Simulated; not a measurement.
Geometry relaxation of MnAs

MnAs (P-3m1, 14 atoms in the cell), computed with DFT PBEsol, scalar-relativistic, plane waves, PAW.

The structure was built on a prototype by a generator; it need not be a known phase. The run did not end well. It belongs to a series of runs on one base structure; here: stacking ABCBACB.

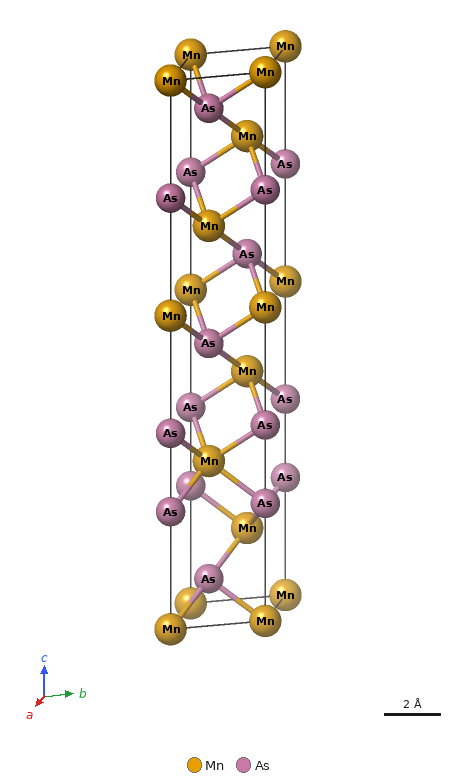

*The starting structure (ball-and-stick view of the cell of the calculation, seen slightly off an axis).*

Near neighbours in the crystal (not all of them lie inside the picture): Mn has 6 As at 2.53 Å; As has 6 Mn at 2.53 Å.

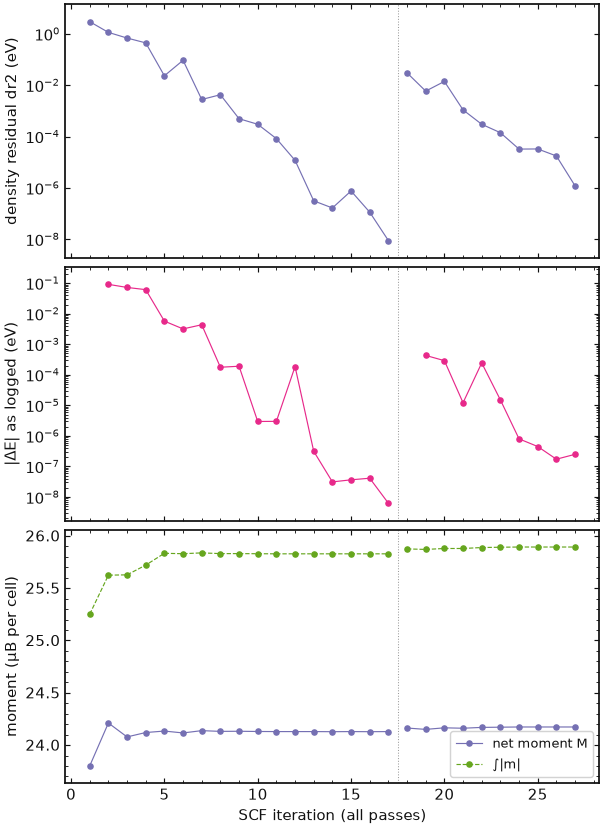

*Convergence of the self-consistent field: density residual dr2, size of the energy change and magnetic moment against the SCF iteration. The dotted lines part the SCF passes of the relaxation: geometry steps, rejected trials and re-solves on a re-selected basis.*

The passes take 17 and 10 iterations. The net moment goes from 23.8 to 24.2 μB per cell.

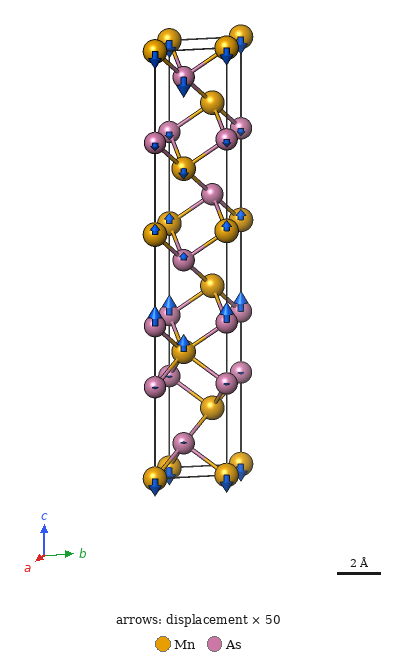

*The starting structure with the displacements (without the part carried along by the change of the cell) as blue arrows, magnified 50 times (ball-and-stick view of the cell of the calculation, seen slightly off an axis).*

The run was cut off at its time limit before the relaxation converged, so the last structure is only a point on the way. After 1 geometry step the energy has fallen by 1.0 meV per atom. Largest force component: 0.16 eV/Å at the start, 0.077 eV/Å at the end. The pressure goes from 0.26 to 0.08 GPa. The largest moves relative to the cell, 0.020 Å, are those of As6 and As14. By element the largest moves are As 0.020 Å, Mn 0.017 Å. The volume changes by +0.2 %, with a = b 3.580 → 3.571 Å (−0.2 %), c 20.411 → 20.552 Å (+0.7 %). Distances before and after: As4–Mn5 2.529 → 2.542 Å, As12–Mn13 2.529 → 2.535 Å, As10–Mn11 2.529 → 2.525 Å. The space group stays P-3m1 (No. 164). (Atoms are counted from 1 in the order of the input.)

The input and output of the run follow.

**Input**
```yaml
crystal:
  lattice:
    - [3.5795096409, 0.0, 0.0]
    - [-1.7897548204, 3.0999462821, 0.0]
    - [0.0, 0.0, 20.4110495293]
  atoms:
    - { symbol: Mn, position: [0.0, 0.0, 0.0], spin: 3.72 }
    - { symbol: As, position: [0.6666666667, 0.3333333333, 0.0714285714] }
    - { symbol: Mn, position: [0.3333333333, 0.6666666667, 0.1428571429], spin: 3.72 }
    - { symbol: As, position: [0.0, 0.0, 0.2142857143] }
    - { symbol: Mn, position: [0.6666666667, 0.3333333333, 0.2857142857], spin: 3.72 }
    - { symbol: As, position: [0.0, 0.0, 0.3571428571] }
    - { symbol: Mn, position: [0.3333333333, 0.6666666667, 0.4285714286], spin: 3.72 }
    - { symbol: As, position: [0.6666666667, 0.3333333333, 0.5] }
    - { symbol: Mn, position: [0.0, 0.0, 0.5714285714], spin: 3.72 }
    - { symbol: As, position: [0.3333333333, 0.6666666667, 0.6428571429] }
    - { symbol: Mn, position: [0.6666666667, 0.3333333333, 0.7142857143], spin: 3.72 }
    - { symbol: As, position: [0.0, 0.0, 0.7857142857] }
    - { symbol: Mn, position: [0.3333333333, 0.6666666667, 0.8571428571], spin: 3.72 }
    - { symbol: As, position: [0.6666666667, 0.3333333333, 0.9285714286] }
basis:
  ecutwfc: 420
kpoints:
  mp_grid: { grid: [12, 12, 2] }
hamiltonian:
  xc: pbesol
scf:
  occupations: { method: gaussian, width: 0.1 }
  lower_state_search: "off"
output:
  forces: true
  stress: true
  eigenvalues: true
  populations: true
magnetization:
  spin_polarized: true
relax:
  adjacent_minimum: "off"
  f_tol: 0.01
  max_steps: 45
  cell: { stress_tol: 0.05 }
```

Command:
```bash
dft run input.yaml --threads 2 --pin off --max-ram 4096MiB --backend cpu --events-out ev --progress --plain --runs-dir out
```

**The program's output**
```
Engine: dft, aarch64-unknown-linux-gnu
Pseudopotentials: kind: paw
Pseudopotential: Mn, paw, valence charge 15, recommended cutoff 420 eV (normal), Mn.paw
Pseudopotential: As, paw, valence charge 15, recommended cutoff 420 eV (normal), As.paw
Functional definition: PBEsol
  exchange = pbesol_x
  correlation = pbesol_c
Crystal: 14 atoms, lattice volume = 226.487 Å³
Basis set: ecut = 420 eV, 4347 PW (Γ), exchange–correlation on 48×48×288 points (8 copies of the dense FFT grid, shifted against one another)
Bands: 142, of which v1, the nominal top of the filled ones, is band 105 counted from 1 (104 counted from 0)
Symmetry: 12 space group operations
Space group: P-3m1 (ITA 164), of the structure as read, at distance tolerance 6.1e-5 Å
Magnetic group: BNS 164.85 (UNI 1315), of the structure as read, at distance tolerance 6.1e-5 Å
k-points: 38 of 288
Non-local potential: Mn, projectors of the file, l = 0: 3, l = 1: 2, l = 2: 3, l = 3: 1
Non-local potential: As, projectors of the file, l = 0: 2, l = 1: 2, l = 2: 3, l = 3: 1
PAW form: soft (Blöchl's): semilocal exchange-correlation on the pseudo side does not see the compensation charge
PAW frozen core: Mn, regenerated for the run's functional, and the local potential with it (the file was generated under x = pbe(κ = 0.804, μ = 0.2195149727645171), c = pbe(β = 0.06672455060314922))
PAW frozen core: As, regenerated for the run's functional, and the local potential with it (the file was generated under x = pbe(κ = 0.804, μ = 0.2195149727645171), c = pbe(β = 0.06672455060314922))
PAW one-centre angular grid: Mn, 590 points (default); XC on 64 Gauss nodes
PAW one-centre angular grid: As, 590 points (default); XC on 64 Gauss nodes
Initial density: superposition of atomic densities (chi_scale 0.1, normalization cell)
Starting moments: Σ|m| = 26.04 μB on 7 of 14 sites
Initial wavefunctions: pseudopotential atomic-orbital guess
Functional: x = pbesol(κ = 0.804, μ = 0.12345679012345678), c = pbesol(β = 0.046)
iter 1 solved again at ethr=1.42e-3 eV; its pass at ethr=3.10e-3 eV (dr2=2.97e0 eV) is discarded
SCF iter   1: F=—  HF=-60772.015525 eV  |F-HF|=—  |Δ(HF+E_count)|=         —  Δρ=2.28e-2 (↑1.86e-2 ↓2.28e-2)  dr2=2.98e0  dr2_m=2.44e-1  M=23.801 μB ∫|m|=25.251 μB  β_m=0.30  ethr=1.42e-3  ⟨swp⟩=1.8  Hψ=47015  notcnv=0
Mixer restart at iter 1: flushing history
preconditioner: auto → Kerker (q_TF=auto, 2.694 Å⁻¹)  [metal: Δε(μ)=0.007 eV  Ē_g=8.268 eV  σ=0.100 eV  W_gap=0.04  n_scr=82 (ndim 8)  ℏωp=22.6 eV  f_vac=0.000  D(μ)=10.28/eV (n_scr^D=96)]
spin=Collinear: Kerker preconditioning applied to the charge; magnetization (m = ρ↑ − ρ↓) channel mixes plain (no charge-response kernel on spin).
spin-set hold released at iteration 1 (the charge has settled, or the pull on large starting moments outlasts its swing): the magnetisation degrees of freedom join the quasi-Newton model from the next iteration; the mixer history was flushed
SCF iter   2: F=—  HF=-60771.924173 eV  |F-HF|=—  |Δ(HF+E_count)|=   9.14e-2  Δρ=1.21e-2 (↑1.21e-2 ↓1.04e-2)  dr2=1.14e0  dr2_m=1.02e-1  M=24.211 μB ∫|m|=25.624 μB  β_m=0.34  ethr=1.42e-3  ⟨swp⟩=2.4  Hψ=14720  notcnv=0
SCF iter   3: F=—  HF=-60771.996534 eV  |F-HF|=—  |Δ(HF+E_count)|=   7.24e-2  Δρ=1.15e-2 (↑7.57e-3 ↓1.15e-2)  dr2=6.86e-1  dr2_m=7.80e-2  M=24.078 μB ∫|m|=25.627 μB  β_m=0.43  ethr=5.43e-4  ⟨swp⟩=2.0  Hψ=13815  notcnv=0  defer=1289
SCF iter   4: F=—  HF=-60772.057859 eV  |F-HF|=—  |Δ(HF+E_count)|=   6.13e-2  Δρ=6.31e-3 (↑6.31e-3 ↓5.27e-3)  dr2=4.45e-1  dr2_m=1.43e-2  M=24.120 μB ∫|m|=25.720 μB  β_m=0.43  ethr=3.26e-4  ⟨swp⟩=2.0  Hψ=12162  notcnv=0  defer=1289
SCF iter   5: F=—  HF=-60772.063575 eV  |F-HF|=—  |Δ(HF+E_count)|=   5.72e-3  Δρ=1.67e-3 (↑1.67e-3 ↓1.45e-3)  dr2=2.32e-2  dr2_m=7.43e-4  M=24.134 μB ∫|m|=25.833 μB  β_m=0.70  ethr=2.12e-4  ⟨swp⟩=2.0  Hψ=11560  notcnv=0  defer=1325
SCF iter   6: F=—  HF=-60772.066754 eV  |F-HF|=—  |Δ(HF+E_count)|=   3.18e-3  Δρ=2.35e-3 (↑2.35e-3 ↓2.28e-3)  dr2=9.33e-2  dr2_m=2.20e-4  M=24.116 μB ∫|m|=25.829 μB  β_m=0.70  ethr=1.11e-5  ⟨swp⟩=2.0  Hψ=18492  notcnv=0  defer=1322
SCF iter   7: F=—  HF=-60772.062403 eV  |F-HF|=—  |Δ(HF+E_count)|=   4.35e-3  Δρ=3.39e-4 (↑2.72e-4 ↓3.39e-4)  dr2=2.77e-3  dr2_m=1.90e-5  M=24.138 μB ∫|m|=25.837 μB  β_m=0.78  ethr=1.11e-5  ⟨swp⟩=2.0  Hψ=17071  notcnv=0  defer=1320
SCF iter   8: F=—  HF=-60772.062579 eV  |F-HF|=—  |Δ(HF+E_count)|=   1.77e-4  Δρ=5.26e-4 (↑4.94e-4 ↓5.26e-4)  dr2=4.25e-3  dr2_m=1.57e-5  M=24.131 μB ∫|m|=25.830 μB  β_m=0.56  ethr=1.32e-6  ⟨swp⟩=2.0  Hψ=11249  notcnv=0  defer=1331
SCF iter   9: F=—  HF=-60772.062389 eV  |F-HF|=—  |Δ(HF+E_count)|=   1.91e-4  Δρ=1.62e-4 (↑1.13e-4 ↓1.62e-4)  dr2=4.94e-4  dr2_m=6.15e-6  M=24.132 μB ∫|m|=25.830 μB  β_m=0.68  ethr=1.32e-6  ⟨swp⟩=1.6  Hψ=10312  notcnv=0  defer=1331
SCF iter  10: F=—  HF=-60772.062386 eV  |F-HF|=—  |Δ(HF+E_count)|=   2.97e-6  Δρ=9.85e-5 (↑7.53e-5 ↓9.85e-5)  dr2=3.00e-4  dr2_m=7.69e-7  M=24.130 μB ∫|m|=25.829 μB  β_m=0.62  ethr=2.35e-7  ⟨swp⟩=1.7  Hψ=9837  notcnv=0  defer=1331
SCF iter  11: F=—  HF=-60772.062383 eV  |F-HF|=—  |Δ(HF+E_count)|=   3.00e-6  Δρ=4.33e-5 (↑3.42e-5 ↓4.33e-5)  dr2=8.28e-5  dr2_m=1.77e-7  M=24.129 μB ∫|m|=25.828 μB  β_m=0.62  ethr=1.43e-7  ⟨swp⟩=1.0  Hψ=9432  notcnv=0  defer=1331
SCF iter  12: F=—  HF=-60772.062568 eV  |F-HF|=—  |Δ(HF+E_count)|=   1.86e-4  Δρ=1.59e-5 (↑1.59e-5 ↓1.47e-5)  dr2=1.18e-5  dr2_m=8.00e-9  M=24.129 μB ∫|m|=25.828 μB  β_m=0.56  ethr=3.94e-8  ⟨swp⟩=1.0  Hψ=10263  notcnv=0  defer=1337
SCF iter  13: F=—  HF=-60772.062568 eV  |F-HF|=—  |Δ(HF+E_count)|=   3.14e-7  Δρ=5.34e-6 (↑3.68e-6 ↓5.34e-6)  dr2=3.12e-7  dr2_m=2.75e-8  M=24.129 μB ∫|m|=25.828 μB  β_m=0.68  ethr=5.63e-9  ⟨swp⟩=1.0  Hψ=9432  notcnv=0  defer=1337
SCF iter  14: F=—  HF=-60772.062568 eV  |F-HF|=—  |Δ(HF+E_count)|=   3.13e-8  Δρ=5.36e-6 (↑3.53e-6 ↓5.36e-6)  dr2=1.65e-7  dr2_m=1.03e-8  M=24.128 μB ∫|m|=25.828 μB  β_m=0.79  ethr=4.76e-11  ⟨swp⟩=7.6  Hψ=41628  notcnv=0
SCF iter  15: F=—  HF=-60772.062568 eV  |F-HF|=—  |Δ(HF+E_count)|=   3.66e-8  Δρ=7.75e-6 (↑7.75e-6 ↓7.67e-6)  dr2=7.56e-7  dr2_m=3.32e-9  M=24.129 μB ∫|m|=25.828 μB  β_m=0.56  ethr=4.76e-11  ⟨swp⟩=4.3  Hψ=34194  notcnv=0  recentre
SCF iter  16: F=—  HF=-60772.062568 eV  |F-HF|=—  |Δ(HF+E_count)|=   4.13e-8  Δρ=3.25e-6 (↑2.52e-6 ↓3.25e-6)  dr2=1.13e-7  dr2_m=1.89e-9  M=24.128 μB ∫|m|=25.828 μB  β_m=0.39  ethr=7.87e-11  ⟨swp⟩=2.0  Hψ=16931  notcnv=0
SCF iter  17: F=-60772.062568 eV  HF=-60772.062568 eV  |F-HF|=8.22e-9  |Δ(HF+E_count)|=   6.27e-9  Δρ=6.91e-7 (↑6.91e-7 ↓4.58e-7)  dr2=8.86e-9  dr2_m=6.83e-11  M=24.129 μB ∫|m|=25.828 μB  ethr=4.76e-11  ⟨swp⟩=3.0  Hψ=26087  notcnv=0
SCF 1 converged in 17 iterations: F = -60772.062568 eV  dr2 = 8.86e-9
  greatest PAW one-centre occupation: 1.002 electrons in one spin orbital (limit 2), on the Mn atom at site 2 (counted from 0), in its partial waves of l = 1
relax step   1: F+E_penalty+E_count = -60772.06256786 eV  Δ(F+E_penalty+E_count) = +0.000e0 eV  max|allowed force component| = 1.637e-1 eV/Å  Δτ_max = 0.0000 Å  P = +0.264 GPa  Ω = 226.487 Å³  (17 SCF iters, dr2 threshold 1.00e-7 eV, accepted)
Crystal: 14 atoms, lattice volume = 226.922 Å³
Initial density: handed on by an earlier stage of this run
Starting moments: Σ|m| = 26.04 μB on 7 of 14 sites; this step starts from the density that it was given
Initial wavefunctions: those handed on with the density
iter 1 solved again at ethr=1.51e-5 eV; its pass at ethr=3.10e-3 eV (dr2=3.16e-2 eV) is discarded
SCF iter   1: F=—  HF=-60772.075346 eV  |F-HF|=—  |Δ(HF+E_count)|=         —  Δρ=1.90e-3 (↑9.78e-4 ↓1.90e-3)  dr2=3.02e-2  dr2_m=3.23e-3  M=24.163 μB ∫|m|=25.875 μB  β_m=0.30  ethr=1.51e-5  ⟨swp⟩=2.0  Hψ=43655  notcnv=0
preconditioner: auto → Kerker (q_TF=auto, 2.693 Å⁻¹)  [metal: Δε(μ)=0.003 eV  Ē_g=8.275 eV  σ=0.100 eV  W_gap=0.02  n_scr=82 (ndim 8)  ℏωp=22.6 eV  f_vac=0.000  D(μ)=9.97/eV (n_scr^D=96)]
spin=Collinear: Kerker preconditioning applied to the charge; magnetization (m = ρ↑ − ρ↓) channel mixes plain (no charge-response kernel on spin).
SCF iter   2: F=—  HF=-60772.075777 eV  |F-HF|=—  |Δ(HF+E_count)|=   4.31e-4  Δρ=1.36e-3 (↑1.36e-3 ↓7.69e-4)  dr2=5.88e-3  dr2_m=1.39e-3  M=24.150 μB ∫|m|=25.870 μB  β_m=0.32  ethr=1.44e-5  ⟨swp⟩=1.0  Hψ=10792  notcnv=0
SCF iter   3: F=—  HF=-60772.076068 eV  |F-HF|=—  |Δ(HF+E_count)|=   2.91e-4  Δρ=1.20e-3 (↑5.42e-4 ↓1.20e-3)  dr2=1.40e-2  dr2_m=1.13e-3  M=24.165 μB ∫|m|=25.879 μB  β_m=0.11  ethr=2.80e-6  ⟨swp⟩=2.0  Hψ=11940  notcnv=0
SCF iter   4: F=—  HF=-60772.076056 eV  |F-HF|=—  |Δ(HF+E_count)|=   1.22e-5  Δρ=6.17e-4 (↑6.17e-4 ↓4.36e-4)  dr2=1.09e-3  dr2_m=4.56e-4  M=24.161 μB ∫|m|=25.879 μB  β_m=0.23  ethr=2.80e-6  ⟨swp⟩=1.0  Hψ=10792  notcnv=0
SCF iter   5: F=—  HF=-60772.076301 eV  |F-HF|=—  |Δ(HF+E_count)|=   2.45e-4  Δρ=1.48e-4 (↑1.48e-4 ↓1.45e-4)  dr2=3.00e-4  dr2_m=3.19e-5  M=24.169 μB ∫|m|=25.888 μB  β_m=0.33  ethr=5.18e-7  ⟨swp⟩=2.0  Hψ=16071  notcnv=0
SCF iter   6: F=—  HF=-60772.076286 eV  |F-HF|=—  |Δ(HF+E_count)|=   1.51e-5  Δρ=7.57e-5 (↑6.86e-5 ↓7.57e-5)  dr2=1.41e-4  dr2_m=6.43e-6  M=24.171 μB ∫|m|=25.891 μB  β_m=0.37  ethr=1.43e-7  ⟨swp⟩=1.0  Hψ=10793  notcnv=0
SCF iter   7: F=—  HF=-60772.076287 eV  |F-HF|=—  |Δ(HF+E_count)|=   8.01e-7  Δρ=2.48e-5 (↑2.48e-5 ↓2.24e-5)  dr2=3.24e-5  dr2_m=3.59e-7  M=24.173 μB ∫|m|=25.893 μB  β_m=0.41  ethr=6.74e-8  ⟨swp⟩=1.0  Hψ=10792  notcnv=0
SCF iter   8: F=—  HF=-60772.076287 eV  |F-HF|=—  |Δ(HF+E_count)|=   4.50e-7  Δρ=2.83e-5 (↑2.83e-5 ↓2.41e-5)  dr2=3.28e-5  dr2_m=2.72e-7  M=24.173 μB ∫|m|=25.893 μB  β_m=0.41  ethr=1.54e-8  ⟨swp⟩=1.0  Hψ=10792  notcnv=0
SCF iter   9: F=—  HF=-60772.076286 eV  |F-HF|=—  |Δ(HF+E_count)|=   1.73e-7  Δρ=2.32e-5 (↑2.32e-5 ↓1.48e-5)  dr2=1.75e-5  dr2_m=1.55e-7  M=24.173 μB ∫|m|=25.893 μB  β_m=0.38  ethr=1.54e-8  ⟨swp⟩=1.0  Hψ=10792  notcnv=0
SCF iter  10: F=-60772.076285 eV  HF=-60772.076286 eV  |F-HF|=1.14e-6  |Δ(HF+E_count)|=   2.50e-7  Δρ=6.77e-6 (↑6.77e-6 ↓4.33e-6)  dr2=1.20e-6  dr2_m=3.01e-8  M=24.173 μB ∫|m|=25.893 μB  ethr=6.67e-10  ⟨swp⟩=2.3  Hψ=30284  notcnv=0
SCF 2 converged in 10 iterations: F = -60772.076285 eV  dr2 = 1.20e-6
relax step   2: F+E_penalty+E_count = -60772.07628507 eV  Δ(F+E_penalty+E_count) = -1.372e-2 eV  max|allowed force component| = 7.712e-2 eV/Å  Δτ_max = 0.0199 Å  P = +0.077 GPa  Ω = 226.922 Å³  energy of the carried Pulay correction = -9.931e-5 eV  (10 SCF iters, dr2 threshold 1.40e-6 eV, accepted)
Crystal: 14 atoms, lattice volume = 227.007 Å³
Basis set: ecut = 420 eV, 4359 PW (Γ), exchange–correlation on 48×48×288 points (8 copies of the dense FFT grid, shifted against one another)
```

**Trajectory as extended XYZ (Å, eV, eV/Å), 2 frames, from step=1 to step=2**
```
14
Lattice="3.5795 0.0000 0.0000 -1.7898 3.0999 0.0000 0.0000 0.0000 20.4110" Properties=species:S:1:pos:R:3:forces:R:3 step=1 energy=-60772.06257 pressure_GPa=0.26
Mn    0.0000    0.0000    0.0000    0.0000   0.0000  -0.1014
As    1.7898    1.0333    1.4579    0.0000   0.0000   0.1577
Mn    0.0000    2.0666    2.9159    0.0000   0.0000   0.0000
As    0.0000    0.0000    4.3738    0.0000   0.0000  -0.1577
Mn    1.7898    1.0333    5.8317    0.0000   0.0000   0.1014
As    0.0000    0.0000    7.2897    0.0000   0.0000   0.1637
Mn    0.0000    2.0666    8.7476    0.0000   0.0000  -0.1591
As    1.7898    1.0333   10.2055    0.0000   0.0000   0.0269
Mn    0.0000    0.0000   11.6635    0.0000   0.0000   0.0814
As    0.0000    2.0666   13.1214    0.0000   0.0000   0.0000
Mn    1.7898    1.0333   14.5793    0.0000   0.0000  -0.0814
As    0.0000    0.0000   16.0373    0.0000   0.0000  -0.0269
Mn    0.0000    2.0666   17.4952    0.0000   0.0000   0.1591
As    1.7898    1.0333   18.9531    0.0000   0.0000  -0.1637
14
Lattice="3.5706 0.0000 0.0000 -1.7853 3.0923 0.0000 0.0000 0.0000 20.5521" Properties=species:S:1:pos:R:3:forces:R:3 step=2 energy=-60772.07629 pressure_GPa=0.08
Mn    0.0000    0.0000   -0.0171    0.0000   0.0000  -0.0434
As    1.7853    1.0308    1.4701    0.0000   0.0000   0.0739
Mn    0.0000    2.0615    2.9360    0.0000   0.0000   0.0000
As    0.0000    0.0000    4.4019    0.0000   0.0000  -0.0739
Mn    1.7853    1.0308    5.8892    0.0000   0.0000   0.0434
As    0.0000    0.0000    7.3601    0.0000   0.0000   0.0766
Mn    0.0000    2.0615    8.8089    0.0000   0.0000  -0.0771
As    1.7853    1.0308   10.2839    0.0000   0.0000   0.0186
Mn    0.0000    0.0000   11.7546    0.0000   0.0000   0.0326
As    0.0000    2.0615   13.2121    0.0000   0.0000   0.0000
Mn    1.7853    1.0308   14.6696    0.0000   0.0000  -0.0326
As    0.0000    0.0000   16.1402    0.0000   0.0000  -0.0186
Mn    0.0000    2.0615   17.6152    0.0000   0.0000   0.0771
As    1.7853    1.0308   19.0641    0.0000   0.0000  -0.0766
```

**What the run reported**

```tsv
quantity	value
outcome	stopped at the time limit
space group (tolerance 0.01 Å)	P-3m1 (164)
final cell	a = 3.571 Å, b = 3.571 Å, c = 20.552 Å, α = 90.00°, β = 90.00°, γ = 120.00°
hardware	2 threads of Arm Neoverse V1, 24 GiB of memory available, shared host
wall time	4.5 min (CPU time 8.8 min)
peak memory	1.8 GiB
```

The run was cut off by its time limit, so the output is incomplete.
